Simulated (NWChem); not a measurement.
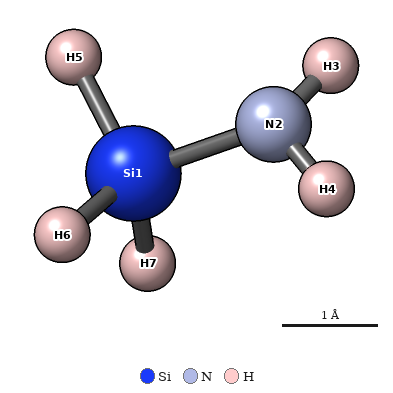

Fig. 1: The structure (ball-and-stick view, seen at a tilt; atoms are numbered from 1 in the order of the input). Bond lengths as drawn: H–N 1.01 Å, H–Si 1.46 to 1.47 Å and N–Si 1.72 Å.

Single-point calculation of SiNH$_{5}$ (part 1 of 3)

SiNH$_{5}$ (Si(NH2)H3), SMILES [H][Si]([H])([H])N, computed with MN12-SX/MIDI!, RKS (NWChem 7.3.0).

The geometry comes from this level: GFN2-xTB.

The input:
```
start mymol
title "H5NSi MN12-SX"
memory stack 880 mb heap 220 mb global 1100 mb

geometry noautosym nocenter noautoz
load mymol.xyz
end

basis spherical
* library "midi!"
end

dft
xc mn12-sx
mult 1
grid medium
convergence energy 1e-06
print medium
end

esp
restrain
range 0.4
spacing 0.035
recalculate
end

task dft energy
task esp
```

File mymol.xyz:
```
7
H5NSi MN12-SX
Si    -0.000690     0.002380    -0.682990
N      0.090660     0.178690     1.028560
H      0.707680    -0.428190     1.543790
H     -0.763660     0.307400     1.545850
H      1.387750    -0.009920    -1.135540
H     -0.747920     1.169350    -1.146100
H     -0.673820    -1.219710    -1.153570
```

Hardware: 1 thread of INTEL XEON PLATINUM @ 2.10GHz (Emerald Rapids), 24 GiB of memory available, shared host.

Launched with:
```bash
nwchem mymol.nw > mymol.out
```

Output:
```
Northwest Computational Chemistry Package (NWChem) 7.3.0
             --------------------------------------------------------

           Job information
           ---------------

    nwchem branch   = 7.3.0
    use scalapack   = T
    input           = mymol.nw
    prefix          = mymol.
    data base       = ./mymol.db
    status          = startup
    nproc           =        1

           Memory information
           ------------------

    heap     =     28835840 doubles =      220.0 Mbytes
    stack    =    115343357 doubles =      880.0 Mbytes
    global   =    144179200 doubles =     1100.0 Mbytes (distinct from heap & stack)
    total    =    288358397 doubles =     2200.0 Mbytes
    verify   = yes
    hardfail = no

           Directory information
           ---------------------

  0 permanent = .
  0 scratch   = .

                                NWChem Input Module
                                -------------------

                                   H5NSi MN12-SX
                                   -------------

 Scaling coordinates for geometry "geometry" by  1.889725989
 (inverse scale =  0.529177249)

                             Geometry "geometry" -> ""
                             -------------------------

 Output coordinates in angstroms (scale by  1.889725989 to convert to a.u.)

  No.       Tag          Charge          X              Y              Z
 ---- ---------------- ---------- -------------- -------------- --------------
    1 Si                  14.0000    -0.00069000     0.00238000    -0.68299000
    2 N                    7.0000     0.09066000     0.17869000     1.02856000
    3 H                    1.0000     0.70768000    -0.42819000     1.54379000
    4 H                    1.0000    -0.76366000     0.30740000     1.54585000
    5 H                    1.0000     1.38775000    -0.00992000    -1.13554000
    6 H                    1.0000    -0.74792000     1.16935000    -1.14610000
    7 H                    1.0000    -0.67382000    -1.21971000    -1.15357000

      Atomic Mass
      -----------

      Si                27.976930
      N                 14.003070
      H                  1.007825

 Effective nuclear repulsion energy (a.u.)      65.1674094080

            Nuclear Dipole moment (a.u.)
            ----------------------------
        X                 Y               Z
 ---------------- ---------------- ----------------
     1.0109845066     2.0845189435    -5.1164520113

            XYZ format geometry
            -------------------
     7
 geometry
 Si                   -0.00069000     0.00238000    -0.68299000
 N                     0.09066000     0.17869000     1.02856000
 H                     0.70768000    -0.42819000     1.54379000
 H                    -0.76366000     0.30740000     1.54585000
 H                     1.38775000    -0.00992000    -1.13554000
 H                    -0.74792000     1.16935000    -1.14610000
 H                    -0.67382000    -1.21971000    -1.15357000

 ==============================================================================
                                internuclear distances
 ------------------------------------------------------------------------------
       center one      |      center two      | atomic units |  angstroms
 ------------------------------------------------------------------------------
    2 N                |   1 Si               |     3.25606  |     1.72303
    3 H                |   2 N                |     1.90336  |     1.00721
    4 H                |   2 N                |     1.90292  |     1.00698
    5 H                |   1 Si               |     2.75972  |     1.46038
    6 H                |   1 Si               |     2.76097  |     1.46104
    7 H                |   1 Si               |     2.78249  |     1.47243
 ------------------------------------------------------------------------------
                         number of included internuclear distances:          6
 ==============================================================================

 ==============================================================================
                                 internuclear angles
 ------------------------------------------------------------------------------
        center 1       |       center 2       |       center 3       |  degrees
 ------------------------------------------------------------------------------
    2 N                |   1 Si               |   5 H                |   104.97
    2 N                |   1 Si               |   6 H                |   105.08
    2 N                |   1 Si               |   7 H                |   115.25
    5 H                |   1 Si               |   6 H                |   113.25
    5 H                |   1 Si               |   7 H                |   109.18
    6 H                |   1 Si               |   7 H                |   109.14
    1 Si               |   2 N                |   3 H                |   118.62
    1 Si               |   2 N                |   4 H                |   118.58
    3 H                |   2 N                |   4 H                |   109.51
 ------------------------------------------------------------------------------
                            number of included internuclear angles:          9
 ==============================================================================

 Summary of "ao basis" -> "" (spherical)
 ------------------------------------------------------------------------------
       Tag                 Description            Shells   Functions and Types
 ---------------- ------------------------------  ------  ---------------------
 *                           midi!                    on all atoms

                                 NWChem DFT Module
                                 -----------------

                                   H5NSi MN12-SX

                      Basis "ao basis" -> "ao basis" (spherical)
                      -----
  [basis functions not shown]

 Summary of "ao basis" -> "ao basis" (spherical)
 ------------------------------------------------------------------------------
       Tag                 Description            Shells   Functions and Types
 ---------------- ------------------------------  ------  ---------------------
 Si                          midi!                   8       18   4s3p1d
 N                           midi!                   6       14   3s2p1d
 H                           midi!                   2        2   2s

 Summary of "ao basis" -> "ao basis" (spherical)
 ------------------------------------------------------------------------------
       Tag                 Description            Shells   Functions and Types
 ---------------- ------------------------------  ------  ---------------------
 Si                          midi!                   8       18   4s3p1d
 N                           midi!                   6       14   3s2p1d
 H                           midi!                   2        2   2s

  int_init: cando_txs set to always be  F
  Caching 1-el integrals

            General Information
            -------------------
          SCF calculation type: DFT
          Wavefunction type:  closed shell.
          No. of atoms     :     7
          No. of electrons :    26
           Alpha electrons :    13
            Beta electrons :    13
          Charge           :     0
          Spin multiplicity:     1
          Use of symmetry is: off; symmetry adaption is: off
          Maximum number of iterations:  50
          This is a Direct SCF calculation.
          AO basis - number of functions:    42
                     number of shells:    24
          Convergence on energy requested:  1.00D-06
          Convergence on density requested:  1.00D-05
          Convergence on gradient requested:  5.00D-04

              XC Information
              --------------
                      MN12-SX Method XC Functional
                     Hartree-Fock (Exact) Exchange  0.250
                       MN12-SX Exchange Functional  1.000
                     MN12-SX Correlation Potential  1.000

           Range-Separation Parameters
           ---------------------------
           Alpha           :  0.00
           Beta            :  1.00
           Gamma           :  0.11
           Short-Range HF  :     T

             Grid Information
             ----------------
          Grid used for XC integration:  medium
          Radial quadrature: Mura-Knowles
          Angular quadrature: Lebedev.
          Tag              B.-S. Rad. Rad. Pts. Rad. Cut. Ang. Pts.
          ---              ---------- --------- --------- ---------
          Si                  1.10       88           8.0       590
          N                   0.65       49           8.0       434
          H                   0.35       45           9.0       434
          Grid pruning is: on
          Number of quadrature shells:   362
          Spatial weights used:  Erf1

          Convergence Information
          -----------------------
          Convergence aids based upon iterative change in
          total energy or number of iterations.
          Levelshifting, if invoked, occurs when the
          HOMO/LUMO gap drops below (HL_TOL):  1.00D-02
          DIIS, if invoked, will attempt to extrapolate
          using up to (NFOCK): 10 stored Fock matrices.

                    Damping( 0%)  Levelshifting(0.5)       DIIS
                  --------------- ------------------- ---------------
          dE  on:    start            ASAP                start
          dE off:    2 iters         50 iters            50 iters

      Screening Tolerance Information
      -------------------------------
          Density screening/tol_rho:  1.00D-10
          AO Gaussian exp screening on grid/accAOfunc:  14
          CD Gaussian exp screening on grid/accCDfunc:  20
          XC Gaussian exp screening on grid/accXCfunc:  20
          Schwarz screening/accCoul:  1.00D-08

      Superposition of Atomic Density Guess
      -------------------------------------

 Sum of atomic energies:        -343.81179204

      Non-variational initial energy
      ------------------------------

 Total energy =    -344.660348
 1-e energy   =    -603.776046
 2-e energy   =     193.948289
 HOMO         =      -0.323340
 LUMO         =       0.059425

   Time after variat. SCF:      0.1
   Time prior to 1st pass:      0.1

 Grid_pts file          = ./mymol.gridpts.0
 Record size in doubles =  12289        No. of grid_pts per rec  =   3070
 Max. records in memory =     78        Max. recs in file   = *********

           Memory utilization after 1st SCF pass:
           Heap Space remaining (MW):        0.00                  26
          Stack Space remaining (MW):      115.34           115342932

   convergence    iter        energy       DeltaE   RMS-Dens  Diis-err    time
 ---------------- ----- ----------------- --------- --------- ---------  ------
 d= 0,ls=0.0,diis     1   -345.0270311898 -4.10D+02  1.63D-02  2.42D-01     0.6
 d= 0,ls=0.0,diis     2   -345.0348884717 -7.86D-03  1.02D-02  1.73D-01     1.0
 d= 0,ls=0.0,diis     3   -345.0534016851 -1.85D-02  2.41D-03  1.79D-02     1.4
 d= 0,ls=0.0,diis     4   -345.0553834926 -1.98D-03  1.78D-04  6.72D-05     1.9
 d= 0,ls=0.0,diis     5   -345.0553920467 -8.55D-06  3.49D-05  1.51D-06     2.4
 d= 0,ls=0.0,diis     6   -345.0553922561 -2.09D-07  6.68D-06  7.55D-08     2.8

         Total DFT energy =     -345.055392256066
      One electron energy =     -605.849397124511
           Coulomb energy =      224.924473208200
    Exchange-Corr. energy =      -29.297877747730
 Nuclear repulsion energy =       65.167409407976

 Numeric. integr. density =       26.000004421679

     Total iterative time =      2.8s

                       DFT Final Molecular Orbital Analysis
                       ------------------------------------

 Vector    1  Occ=2.000000D+00  E=-6.660751D+01
              MO Center= -6.9D-04,  2.4D-03, -6.8D-01, r^2= 4.7D-03
   Bfn.  Coefficient  Atom+Function         Bfn.  Coefficient  Atom+Function
  ----- ------------  ---------------      ----- ------------  ---------------
     1      0.987627  1 Si s                  2      0.047046  1 Si s

 Vector    2  Occ=2.000000D+00  E=-1.458657D+01
              MO Center=  9.1D-02,  1.8D-01,  1.0D+00, r^2= 2.0D-02
   Bfn.  Coefficient  Atom+Function         Bfn.  Coefficient  Atom+Function
  ----- ------------  ---------------      ----- ------------  ---------------
    19      0.988499  2 N  s                 20      0.080288  2 N  s
    21     -0.058629  2 N  s

 Vector    3  Occ=2.000000D+00  E=-5.342262D+00
              MO Center= -6.7D-04,  2.4D-03, -6.8D-01, r^2= 1.1D-01
   Bfn.  Coefficient  Atom+Function         Bfn.  Coefficient  Atom+Function
  ----- ------------  ---------------      ----- ------------  ---------------
     2      0.999026  1 Si s                  1     -0.288965  1 Si s
     3      0.133511  1 Si s                  4     -0.061575  1 Si s

 Vector    4  Occ=2.000000D+00  E=-3.613552D+00
              MO Center= -5.9D-04,  2.5D-03, -6.8D-01, r^2= 1.0D-01
   Bfn.  Coefficient  Atom+Function         Bfn.  Coefficient  Atom+Function
  ----- ------------  ---------------      ----- ------------  ---------------
     7      0.966779  1 Si pz                10      0.118798  1 Si pz
     5     -0.041078  1 Si px                21     -0.039217  2 N  s
     4      0.029786  1 Si s                  6     -0.027798  1 Si py
    13     -0.026888  1 Si pz                27      0.026180  2 N  pz

 Vector    5  Occ=2.000000D+00  E=-3.611463D+00
              MO Center= -5.6D-04,  2.6D-03, -6.8D-01, r^2= 1.0D-01
   Bfn.  Coefficient  Atom+Function         Bfn.  Coefficient  Atom+Function
  ----- ------------  ---------------      ----- ------------  ---------------
     5      0.884088  1 Si px                 6     -0.399231  1 Si py
     8      0.093286  1 Si px                 9     -0.042142  1 Si py
    11     -0.032841  1 Si px                 7      0.025915  1 Si pz

 Vector    6  Occ=2.000000D+00  E=-3.611010D+00
              MO Center= -8.8D-04,  2.1D-03, -6.8D-01, r^2= 1.0D-01
   Bfn.  Coefficient  Atom+Function         Bfn.  Coefficient  Atom+Function
  ----- ------------  ---------------      ----- ------------  ---------------
     6      0.884338  1 Si py                 5      0.398140  1 Si px
     9      0.092010  1 Si py                 7      0.041435  1 Si pz
     8      0.041349  1 Si px                12     -0.029861  1 Si py

 Vector    7  Occ=2.000000D+00  E=-8.715861D-01
              MO Center=  3.8D-02,  7.4D-02,  1.1D+00, r^2= 7.4D-01
   Bfn.  Coefficient  Atom+Function         Bfn.  Coefficient  Atom+Function
  ----- ------------  ---------------      ----- ------------  ---------------
    20      0.454351  2 N  s                 21      0.404070  2 N  s
    19     -0.212352  2 N  s                 33      0.141066  3 H  s
    35      0.141240  4 H  s                  3      0.081324  1 Si s
     2     -0.075208  1 Si s                 10      0.065489  1 Si pz
     7     -0.050218  1 Si pz                26     -0.043340  2 N  py

 Vector    8  Occ=2.000000D+00  E=-5.299362D-01
              MO Center=  2.7D-02,  5.0D-02, -3.5D-01, r^2= 2.3D+00
   Bfn.  Coefficient  Atom+Function         Bfn.  Coefficient  Atom+Function
  ----- ------------  ---------------      ----- ------------  ---------------
     3      0.341236  1 Si s                  4      0.298494  1 Si s
     2     -0.286105  1 Si s                 27     -0.217218  2 N  pz
    24     -0.200426  2 N  pz                37      0.135872  5 H  s
    39      0.135298  6 H  s                 41      0.125859  7 H  s
    35     -0.090766  4 H  s                 33     -0.090040  3 H  s

 Vector    9  Occ=2.000000D+00  E=-4.795386D-01
              MO Center=  4.4D-02,  8.2D-02,  1.1D+00, r^2= 1.2D+00
   Bfn.  Coefficient  Atom+Function         Bfn.  Coefficient  Atom+Function
  ----- ------------  ---------------      ----- ------------  ---------------
    25      0.326174  2 N  px                22      0.323948  2 N  px
    33      0.236234  3 H  s                 35     -0.235663  4 H  s
    26     -0.163156  2 N  py                23     -0.162092  2 N  py
    34      0.135958  3 H  s                 36     -0.135583  4 H  s
     8      0.075428  1 Si px                11      0.053966  1 Si px
```

Cost: the NWChem run behind this (7 atoms in its input) took 4.2 s on one thread of Intel Xeon Platinum 8581C (Emerald Rapids). The machine was shared, so the time is rough.
